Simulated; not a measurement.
Single-point calculation of TaO₂

The run: single-point calculation of TaO₂ (P3m1, 3 atoms in the cell). Method and program: DFT PBE, scalar-relativistic, plane waves, PAW, spin-polarised.

The structure was built on a prototype by a generator; it need not be a known phase. It belongs to a series of runs on one base structure; here: atom 2 (O) moved 0.08 A along z. Figures and captions count atoms from 1; the log counts them from 0 in places.

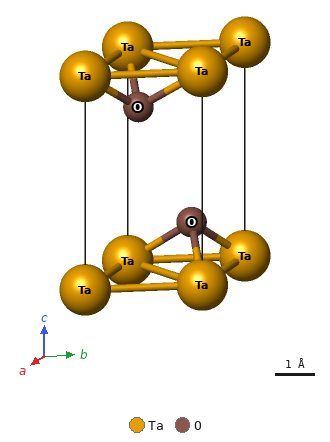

The structure as given in the input (ball-and-stick view of the cell of the calculation, seen slightly off an axis). An atom can appear more than once, as a periodic image.

## Input
```yaml
crystal:
  lattice:
    - [3.0441037651, 0.0, 0.0]
    - [-1.5220518826, 2.6362711923, 0.0]
    - [0.0, 0.0, 5.6858079989]
  atoms:
    - { symbol: Ta, position: [0.0, 0.0, 0.0], spin: 0.05 }
    - { symbol: O, position: [0.3333333333, 0.6666666667, 0.2109050789] }
    - { symbol: O, position: [0.6666666667, 0.3333333333, 0.803165041] }
basis:
  ecutwfc: 420
  ecutrho_ratio: 4
kpoints:
  mp_grid: { grid: [12, 12, 6] }
hamiltonian:
  xc: pbe
scf:
  occupations: { method: gaussian, width: 0.05 }
  lower_state_search: "off"
output:
  forces: true
  stress: true
  eigenvalues: true
  populations: true
  write_density: true
  write_potential: true
  elf: true
  volumetric_format: npy
magnetization:
  spin_polarized: true
checkpoint:
  read: start.run
  write: ck
  compress: false
  write_wavefunctions: false
  write_every: 100000
```

Launched with:
```bash
dft run input.yaml --threads 2 --pin off --max-ram 2662MiB --backend cpu --events-out ev --progress --plain --runs-dir out
```

## Output
```
Warning: checkpoint.read: the run can stay near the saved state's solution: 1 site(s) moved relative to the saved geometry (max |Δs| = 1.407e-2 fractional); the SCF starts from the saved state under `checkpoint.density_extrapolation: transplant`, in force with no word given. A run without `checkpoint.read` takes nothing of the state. A lower free energy from it at the same positions (and U, V and field ramp, if any) shows a solution that this start missed, and an equal or higher one rules none out (checkpoint.read, Limitations, in the input reference)
Engine: dft, aarch64-unknown-linux-gnu
Pseudopotentials: kind: paw
Pseudopotential: Ta, paw, valence charge 13, recommended cutoff 420 eV (normal), Ta.paw
Pseudopotential: O, paw, valence charge 6, recommended cutoff 420 eV (normal), O.paw
Functional definition: PBE
  parameter kappa = 0.804
  parameter beta = 0.06672455060314922
  exchange = pbe_x(kappa = kappa, mu = beta*pi^2/3)
  correlation = pbe_c(beta = beta)
Crystal: 3 atoms, lattice volume = 45.629 Å³
Basis set: ecut = 420 eV, 871 PW (Γ), exchange–correlation on 48×48×80 points (8 copies of the dense FFT grid, shifted against one another)
Bands: 17, of which v1, the nominal top of the filled ones, is band 13 counted from 1 (12 counted from 0)
Symmetry: 6 space group operations
Space group: P3m1 (ITA 156), of the structure as read, at distance tolerance 3.6e-5 Å
Magnetic group: BNS 156.49 (UNI 1279), of the structure as read, at distance tolerance 3.6e-5 Å
k-points: 100 of 864 (time reversal used)
Non-local potential: Ta, projectors of the file, l = 0: 3, l = 1: 2, l = 2: 2, l = 3: 1
Non-local potential: O, projectors of the file, l = 0: 2, l = 1: 2, l = 2: 1
PAW form: soft (Blöchl's): semilocal exchange-correlation on the pseudo side does not see the compensation charge
PAW one-centre angular grid: Ta, 590 points (default); XC on 64 Gauss nodes
PAW one-centre angular grid: O, 110 points (default); XC on 64 Gauss nodes
Initial density: read from a saved state, or passed on in memory by an earlier SCF of this step, an earlier step, the calling program or the single point that the run made first, carried with its atoms to this geometry
Starting moments: Σ|m| = 0.05 μB on 1 of 3 sites; this step starts from the density that it was given
Initial wavefunctions: pseudopotential atomic-orbital guess
Functional: x = pbe(κ = 0.804, μ = 0.2195149727645171), c = pbe(β = 0.06672455060314922)
iter 1 solved again at ethr=9.19e-5 eV; its pass at ethr=3.10e-3 eV (dr2=2.30e-2 eV) is discarded
SCF iter   1: F=—  HF=-11069.037049 eV  |F-HF|=—  |Δ(HF+E_count)|=         —  Δρ=4.86e-3 (↑4.86e-3 ↓4.86e-3)  dr2=2.26e-2  dr2_m=2.79e-11  M=-0.000 μB ∫|m|=0.000 μB  β_m=0.30  ethr=9.19e-5  ⟨swp⟩=1.2  Hψ=23926  notcnv=0
preconditioner: auto → none  [metal: Δε(μ)=0.003 eV  Ē_g=11.785 eV  σ=0.050 eV  W_gap=0.04  n_scr=10 (ndim 8)  ℏωp=22.7 eV  f_vac=0.236  D(μ)=3.27/eV (n_scr^D=36)]
SCF iter   2: F=—  HF=-11069.032472 eV  |F-HF|=—  |Δ(HF+E_count)|=   4.58e-3  Δρ=2.03e-3 (↑2.03e-3 ↓2.03e-3)  dr2=4.49e-3  dr2_m=5.35e-11  M=-0.000 μB ∫|m|=0.000 μB  β_m=0.30  ethr=9.03e-5  ⟨swp⟩=2.0  Hψ=5690  notcnv=0
SCF iter   3: F=—  HF=-11069.031789 eV  |F-HF|=—  |Δ(HF+E_count)|=   6.83e-4  Δρ=1.51e-3 (↑1.51e-3 ↓1.51e-3)  dr2=1.12e-3  dr2_m=4.29e-11  M=-0.000 μB ∫|m|=0.000 μB  β_m=0.38  ethr=1.80e-5  ⟨swp⟩=2.3  Hψ=4476  notcnv=0
SCF iter   4: F=—  HF=-11069.031790 eV  |F-HF|=—  |Δ(HF+E_count)|=   1.07e-6  Δρ=7.72e-4 (↑7.72e-4 ↓7.72e-4)  dr2=5.02e-4  dr2_m=4.34e-11  M=-0.000 μB ∫|m|=0.000 μB  β_m=0.35  ethr=4.48e-6  ⟨swp⟩=2.6  Hψ=5070  notcnv=0
SCF iter   5: F=—  HF=-11069.031747 eV  |F-HF|=—  |Δ(HF+E_count)|=   4.35e-5  Δρ=3.24e-4 (↑3.24e-4 ↓3.24e-4)  dr2=4.01e-5  dr2_m=4.51e-11  M=-0.000 μB ∫|m|=0.000 μB  β_m=0.39  ethr=2.01e-6  ⟨swp⟩=2.2  Hψ=4414  notcnv=0
SCF iter   6: F=—  HF=-11069.031762 eV  |F-HF|=—  |Δ(HF+E_count)|=   1.50e-5  Δρ=8.07e-5 (↑8.06e-5 ↓8.07e-5)  dr2=2.46e-6  dr2_m=4.96e-11  M=-0.000 μB ∫|m|=0.000 μB  β_m=0.53  ethr=1.60e-7  ⟨swp⟩=2.7  Hψ=5298  notcnv=0
iter 7 did not close the SCF: its close was put off for a magnetic moment that had not settled (scf_convergence_deferred on its scf_iter line)
SCF iter   7: F=-11069.031763 eV  HF=-11069.031763 eV  |F-HF|=3.01e-8  |Δ(HF+E_count)|=   1.75e-6  Δρ=9.72e-6 (↑9.72e-6 ↓9.71e-6)  dr2=4.22e-8  dr2_m=5.77e-11  M=-0.000 μB ∫|m|=0.000 μB  β_m=0.63  ethr=4.00e-10  ⟨swp⟩=8.9  Hψ=27128  notcnv=0
iter 8 did not close the SCF: its close was put off for a magnetic moment that had not settled (scf_convergence_deferred on its scf_iter line)
SCF iter   8: F=-11069.031763 eV  HF=-11069.031763 eV  |F-HF|=3.93e-10  |Δ(HF+E_count)|=   3.50e-8  Δρ=1.23e-6 (↑1.22e-6 ↓1.23e-6)  dr2=8.46e-10  dr2_m=6.64e-11  M=-0.000 μB ∫|m|=0.000 μB  β_m=0.68  ethr=1.69e-10  ⟨swp⟩=6.8  Hψ=20982  notcnv=0
iter 9 did not close the SCF: its close was put off for a magnetic moment that had not settled (scf_convergence_deferred on its scf_iter line)
SCF iter   9: F=-11069.031763 eV  HF=-11069.031763 eV  |F-HF|=7.09e-11  |Δ(HF+E_count)|=  5.58e-10  Δρ=4.78e-7 (↑4.72e-7 ↓4.78e-7)  dr2=4.26e-11  dr2_m=7.60e-11  M=-0.000 μB ∫|m|=0.000 μB  β_m=0.77  ethr=3.38e-12  ⟨swp⟩=5.8  Hψ=18521  notcnv=0
iter 10 did not close the SCF: its close was put off for a magnetic moment that had not settled (scf_convergence_deferred on its scf_iter line)
SCF iter  10: F=-11069.031763 eV  HF=-11069.031763 eV  |F-HF|=8.73e-11  |Δ(HF+E_count)|=  1.44e-10  Δρ=4.82e-7 (↑4.82e-7 ↓4.44e-7)  dr2=9.54e-12  dr2_m=8.83e-11  M=-0.000 μB ∫|m|=0.000 μB  β_m=0.88  ethr=1.00e-12  ⟨swp⟩=4.9  Hψ=17496  notcnv=0
iter 11 did not close the SCF: its close was put off for a magnetic moment that had not settled (scf_convergence_deferred on its scf_iter line)
SCF iter  11: F=-11069.031763 eV  HF=-11069.031763 eV  |F-HF|=9.82e-11  |Δ(HF+E_count)|=  1.89e-10  Δρ=5.07e-7 (↑4.96e-7 ↓5.07e-7)  dr2=4.10e-12  dr2_m=1.04e-10  M=-0.000 μB ∫|m|=0.000 μB  β_m=0.94  ethr=1.00e-12  ⟨swp⟩=5.3  Hψ=16807  notcnv=0
iter 12 did not close the SCF: its close was put off for a magnetic moment that had not settled (scf_convergence_deferred on its scf_iter line)
SCF iter  12: F=-11069.031763 eV  HF=-11069.031763 eV  |F-HF|=1.09e-10  |Δ(HF+E_count)|=  3.64e-11  Δρ=4.96e-7 (↑4.95e-7 ↓4.96e-7)  dr2=1.95e-12  dr2_m=1.02e-10  M=-0.000 μB ∫|m|=0.000 μB  β_m=0.97  ethr=1.00e-12  ⟨swp⟩=4.1  Hψ=13838  notcnv=0
iter 13 did not close the SCF: its close was put off for a magnetic moment that had not settled (scf_convergence_deferred on its scf_iter line)
SCF iter  13: F=-11069.031763 eV  HF=-11069.031763 eV  |F-HF|=1.06e-10  |Δ(HF+E_count)|=  6.55e-11  Δρ=5.09e-7 (↑5.09e-7 ↓5.09e-7)  dr2=4.62e-12  dr2_m=1.08e-10  M=-0.000 μB ∫|m|=0.000 μB  β_m=0.99  ethr=1.00e-12  ⟨swp⟩=5.0  Hψ=15343  notcnv=0
iter 14 did not close the SCF: its close was put off for a magnetic moment that had not settled (scf_convergence_deferred on its scf_iter line)
SCF iter  14: F=-11069.031763 eV  HF=-11069.031763 eV  |F-HF|=1.18e-10  |Δ(HF+E_count)|=  8.37e-11  Δρ=5.27e-7 (↑5.23e-7 ↓5.27e-7)  dr2=6.96e-13  dr2_m=1.15e-10  M=-0.000 μB ∫|m|=0.000 μB  β_m=0.99  ethr=1.00e-12  ⟨swp⟩=5.0  Hψ=15467  notcnv=0
iter 15 did not close the SCF: its close was put off for a magnetic moment that had not settled (scf_convergence_deferred on its scf_iter line)
SCF iter  15: F=-11069.031763 eV  HF=-11069.031763 eV  |F-HF|=6.73e-11  |Δ(HF+E_count)|=  5.13e-10  Δρ=4.22e-7 (↑3.98e-7 ↓4.22e-7)  dr2=8.25e-12  dr2_m=6.92e-11  M=-0.000 μB ∫|m|=0.000 μB  β_m=1.00  ethr=1.00e-12  ⟨swp⟩=5.3  Hψ=18462  notcnv=0
SCF iter  16: F=-11069.031763 eV  HF=-11069.031763 eV  |F-HF|=3.64e-12  |Δ(HF+E_count)|=  7.71e-10  Δρ=4.79e-8 (↑4.79e-8 ↓3.66e-8)  dr2=7.91e-13  dr2_m=5.19e-13  M=-0.000 μB ∫|m|=0.000 μB  ethr=1.00e-12  ⟨swp⟩=5.2  Hψ=19951  notcnv=0
WARN: the starting moments were not kept: the SCF closed with an absolute magnetisation of 2.0e-5 μB, where they sum to 0.05 μB in size (1 site). That is at most 0.1 of that sum. Measured as dr2_m measures the in/out step, that magnetisation stands 7.5e-11 eV from none, at or under the dr2_threshold of 1.0e-7 eV: it is no larger than a step whose dr2_m would equal this threshold. The system may hold no moment; this SCF shows only that its start led to no more than that. This SCF took its magnetisation from a saved state (the deck's checkpoint.read, a session's seed or a resume), or from the single point or search that the run made first, and not from the starting moments. Where the run's atoms have moved since that state, how it is taken is a key of its own (checkpoint.density_extrapolation: follow_atoms, where typed, takes the whole of its magnetisation to them with its atoms, but for some exceptions; the density_extrapolation keyword of a session's seed is the same key). To be rid of a resumed run's state, run its deck in a fresh run directory. To be rid of the state of a single point that the run made first, give starting moments in the input or, where a deck that gives them still makes one, type scf.lower_state_search: off. To try another start, run it without that state.
SCF 1 converged in 16 iterations: F = -11069.031763 eV  dr2 = 7.91e-13
  greatest PAW one-centre occupation: 0.999 electrons in one spin orbital (limit 2), on the Ta atom at site 0 (counted from 0), in its partial waves of l = 0
```

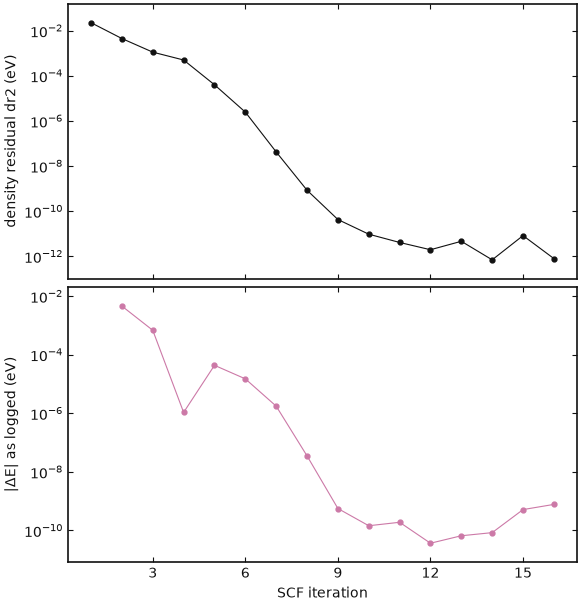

Convergence of the self-consistent field: density residual dr2 and size of the energy change against the SCF iteration. The residual falls unevenly and jumps up by a factor of two or more 2 times on the way down.

```
SCF converged after 16 iterations
Magnetization: -0.0000 μB (12.5000 up, 12.5000 down)
Absolute magnetization: 0.0000 μB (∫|ρ↑−ρ↓|, with the PAW one-centre terms)
Spin contamination: 0.0000 ħ² per cell (⟨S²⟩ above its minimum at these occupations)
Per-site moments (μB) at R_I (Å): [(-7.49188606742701e-6, 0.8594849013799065), (-1.929404911913251e-6, 0.8776517443098935), (-1.8047869545298286e-6, 0.8594849013799065)]
Free energy (F): -11069.031763 eV
Harris-Foulkes:  -11069.031763 eV  (|F-HF|=3.64e-12)
Internal energy: -11069.027561 eV  (E = F + TS)
E sigma→0 (E₀):  -11069.029662 eV
Entropy (-TS):   -0.004202 eV (-1.401 meV/atom)
Fermi energy:    9.231343 eV
--- Per-component energies (eV) ---
  E_band       = -276.459220
  E_kinetic    = 712.591234
  E_local      = -2365.994550  (includes V_loc(G=0)·N_el)
  E_nonlocal   = 109.330157
  E_hartree    = 920.856998
  E_xc         = -364.893163
  E_vxc        = -390.773336  (∫ρ·V_xc dr)
  E_paw        = -8711.897495  (= ΣΔE_a)
  E_vpaw       = -183.331841  (= ΣTr[D̂ρ^β])
  E_aug_tail   = 0.005097  (compensation charges beyond the density's cutoff)
  E_ewald      = -1369.025839
  E_smearing   = -0.004202  (= −TS)
  E_closure    = 0.000000  (closes the sum)
  Σ components = -11069.031763   (vs F -11069.031763, Δ=0.00e0)
--- Forces (eV/Å), atoms counted from 1 ---
  atom   1  Ta     0.00000000     0.00000000     1.21492388
  atom   2  O     -0.00000000    -0.00000000    -1.34617792
  atom   3  O      0.00000000     0.00000000     0.13125533
  max |Σ_I F_I| component: 1.30e-6 eV/Å
--- Stress (GPa, compression-positive) ---
       -3.824011       0.000000      -0.000000
        0.000000      -3.824011      -0.000000
       -0.000000      -0.000000      -6.150379
  P = ⅓ Tr σ = -4.5995 GPa (-45.995 kbar)
--- Band table (eV; the first three rows and the last of 200) ---
  k-point 0 ↑: bands = ["-60.6706", "-27.1998", "-26.9057", "-26.9057", "-11.6452", "-9.9631", "1.4174", "2.3594", "2.3594", "5.1538", "5.4352", "5.4352", "9.4577", "9.4577", "10.6884", "11.6250", "14.1806"]
  k-point 1 ↑: bands = ["-60.6706", "-27.1999", "-26.9058", "-26.9058", "-11.6398", "-9.9711", "1.4709", "2.3600", "2.3600", "5.0294", "5.4326", "5.4326", "9.4565", "9.4565", "10.7189", "11.8186", "14.1865"]
  k-point 2 ↑: bands = ["-60.6706", "-27.1999", "-26.9058", "-26.9058", "-11.6287", "-9.9872", "1.5864", "2.3617", "2.3617", "4.7825", "5.4282", "5.4282", "9.4544", "9.4544", "10.7573", "12.3028", "14.1985"]
  k-point 99 ↓: bands = ["-60.6141", "-27.4844", "-27.4575", "-26.9901", "-10.6003", "-10.1734", "2.1927", "2.5510", "2.7061", "3.9250", "4.1114", "4.5897", "10.3926", "10.5224", "10.7531", "14.8752", "14.8785"]
--- Löwdin populations: 3 sites ---
  site symbol       q [e]    m [muB]
     0     Ta     11.6050    -0.0000
     1      O      6.6292    -0.0000
     2      O      6.6230    -0.0000
  spilling = 0.005709 (of n_electrons = 25.000000)
```

## File populations.tsv
```
# site	symbol	l	j	q_up	q_dn
# orbitals = lowdin
# n_electrons = 25.000000
# spilling = 0.005709
0	Ta	0_5S	-	0.983536	0.983536
0	Ta	0_6S	-	0.234422	0.234423
0	Ta	1_5P	-	2.995212	2.995212
0	Ta	2_5D	-	1.589343	1.589359
1	O	0_2S	-	0.891449	0.891449
1	O	1_2P	-	2.423159	2.423161
2	O	0_2S	-	0.880796	0.880796
2	O	1_2P	-	2.430702	2.430704
```

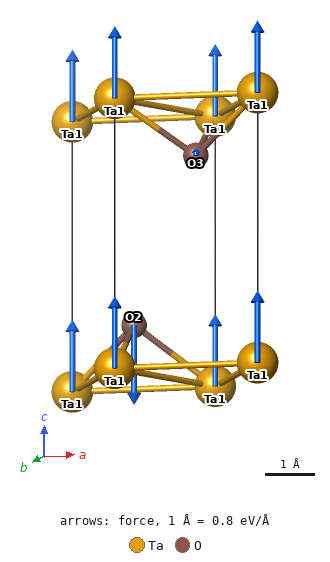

Forces on the atoms as blue arrows (ball-and-stick view of the cell of the calculation, seen at an oblique angle; atoms are numbered from 1 in the order of the input). The largest act on O2 (1.35 eV/Å); Ta1 (1.21 eV/Å). The geometry is not a stationary point of this energy.

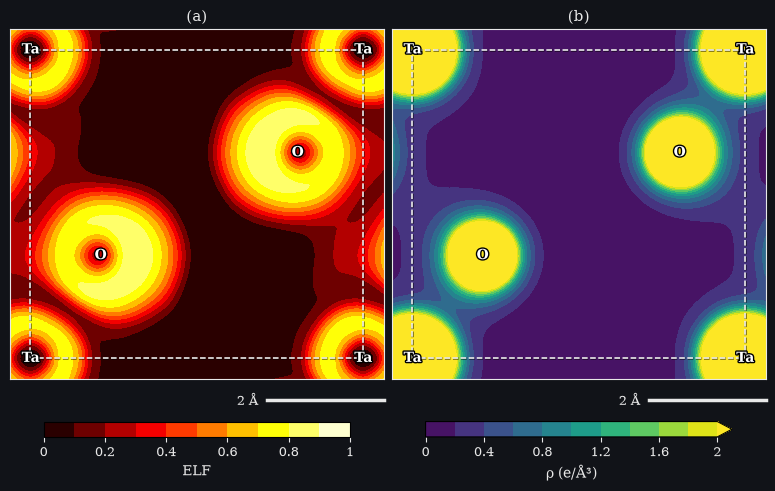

(a) ELF; (b) valence electron density on the (110) plane of the conventional cell. The section cuts through Ta and O sites. Ta–O (2.08 Å): ρ at the midpoint is about 0.7 e/Å³; the ELF peaks at about 0.80 in the valence shell of O, 0.6 Å from its nucleus, and drops to about 0.20 between the two atoms; a polar contact without a shared pair, in a metal. Ta–O (2.13 Å): ρ at the midpoint is about 0.64 e/Å³; the ELF peaks at about 0.80 in the valence shell of O, 0.6 Å from its nucleus, and drops to about 0.15 between the two atoms; a polar contact without a shared pair, in a metal. Away from the nuclei the density in this plane falls to 0.004 e/Å³ at its lowest. The strong features right at Ta lie inside the PAW spheres (semicore, d or f shells) and say nothing about bonding. In a PAW calculation such maps are meaningful between the atoms, not at the nuclei.

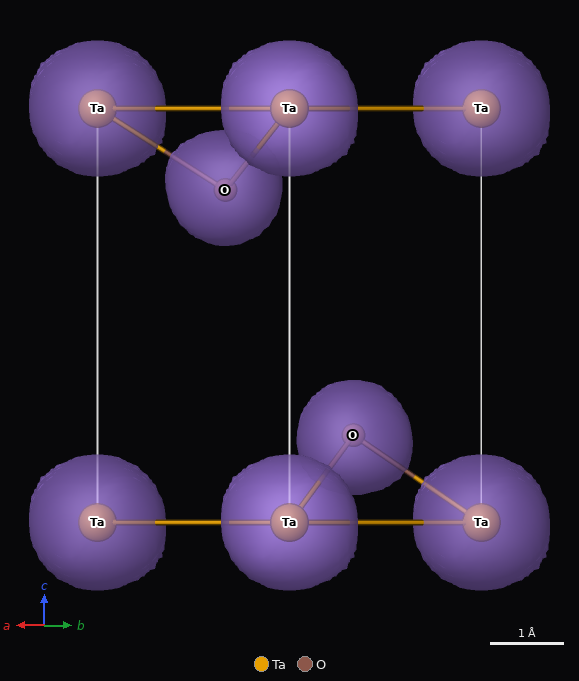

Isosurface of the valence pseudo-density at 0.8 e/Å³ (purple), seen along [110]. Sticks mark near contacts. The outline is the cell set on symmetry axes. At this value the density breaks into separate islands; it holds about 70 % of the electrons treated as valence (semicore included). It is pinched off along the Ta–O (2.08 Å), Ta–Ta (3.04 Å) and Ta–O (2.13 Å) contacts. On the grid the lowest density along these lines, outside the cores, is 0.69 e/Å³ (Ta–O, 2.08 Å), 0.25 e/Å³ (Ta–Ta, 3.04 Å) and 0.63 e/Å³ (Ta–O, 2.13 Å).

## Results in brief

| quantity | value |
| --- | --- |
| outcome | converged |
| space group (tolerance 0.01 Å) | P3m1 (156) |
| electrons treated | 25 |
| free energy | −11069.0318 eV |
| Fermi energy | 9.231 eV |
| gap on the k-point mesh | none (metallic) |
| net moment of the cell | 0.00 μB |
| integrated absolute moment | 0.00 μB |
| pressure | −4.60 GPa |
| largest force (length of the vector) | 1.346 eV/Å |
| hardware | 2 threads of Arm Neoverse V2, 24 GiB of memory available, shared host |
| wall time | 26 s (CPU time 51 s) |
| peak memory | 0.42 GiB |

## Remarks

The program warns: some starting moments were not kept. Spin–orbit coupling is left out, which matters for Ta.
